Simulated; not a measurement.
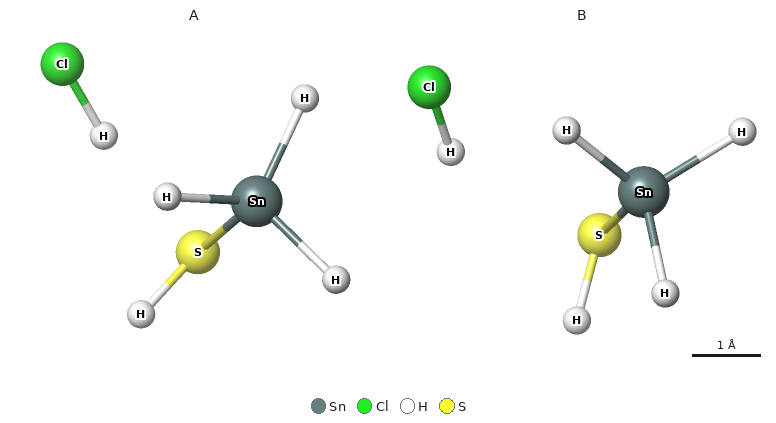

Two geometries of SnH₅SCl, drawn at one scale. One is the start of a relaxation, the other its converged end. A ball-and-stick model, seen from a free direction.

All numbers below come from RKS PBE-D4/def2-SVP. (no spin polarisation; force threshold 0.03 eV/Å; at most 50 steps)

Which of the two is the end point?

Answer. Structure A is the relaxed one. The run was meant to prepare an end point of a later path (reaction) calculation, from a guessed geometry; whether the relaxed structure still is that end point isn't judged here. After 17 accepted moves (18 points after the start) the energy has fallen by 21.8 kJ/mol. The largest force component goes from 0.82 to 0.016 eV/Å. The line search rejected the trial step at point 12 of the run, counted from 0. The forces were under the threshold at step 7 (counted from 0), but the run went on from there. An H atom moves most after the best rigid fit: 1.04 Å. By element the largest moves are H 1.04 Å, Cl 0.70 Å, S 0.36 Å, Sn 0.17 Å. Among the contacts that change: S–Sn 2.450 → 2.482 Å, Cl–H 1.343 → 1.330 Å, H–Sn 1.729 → 1.718 Å. Among the angles between lasting bonds that change: H–Sn–S 116.3° → 108.0°, H–Sn–H 111.0° → 114.1°, H–Sn–S 104.6° → 107.1°. Among other motions, groups turn about S–Sn by about 60°. The run took 28 s on 2 threads of Arm Neoverse V1, with other jobs on the host, peak memory 0.13 GiB.

Limits of the set-up: the start holds two separate molecules, 2.6 Å apart at their closest, whose relative position is a soft coordinate.
